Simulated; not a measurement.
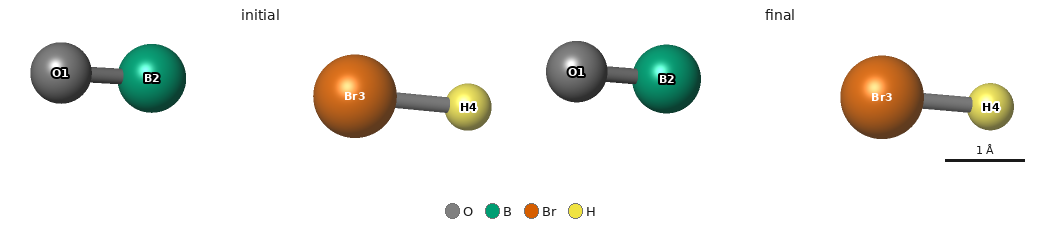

The structure of BHOBr (charge −1) before (left) and after (right) a relaxation, at one scale.

The picture is a ball-and-stick view, seen at a tilt.

Computed with RKS PBE0-D4/def2-TZVPD. Settings: force threshold 0.005 eV/Å; at most 200 steps.

### What changed between the two?

The energy falls by 0.73 kcal/mol in 5 accepted moves (7 points after the start). Largest force component: 0.78 eV/Å at the start, 0.0027 eV/Å at the end. The line search rejected the trial steps at points 2, 6 of the run, counted from 0. The atom that moves furthest after the best rigid fit is Br3 (0.097 Å). By element the largest moves are Br 0.097 Å, B 0.073 Å, O 0.060 Å, H 0.034 Å. Some distances before and after: B2–Br3 2.782 → 2.951 Å, Br3–H4 1.546 → 1.482 Å, O1–B2 1.242 → 1.229 Å. Cost: 42 s on 2 threads of Intel Xeon @ 2.50GHz, on a shared host.

Limits of the set-up: the start holds two separate molecules, 2.8 Å apart at their closest, whose relative position is a soft coordinate.
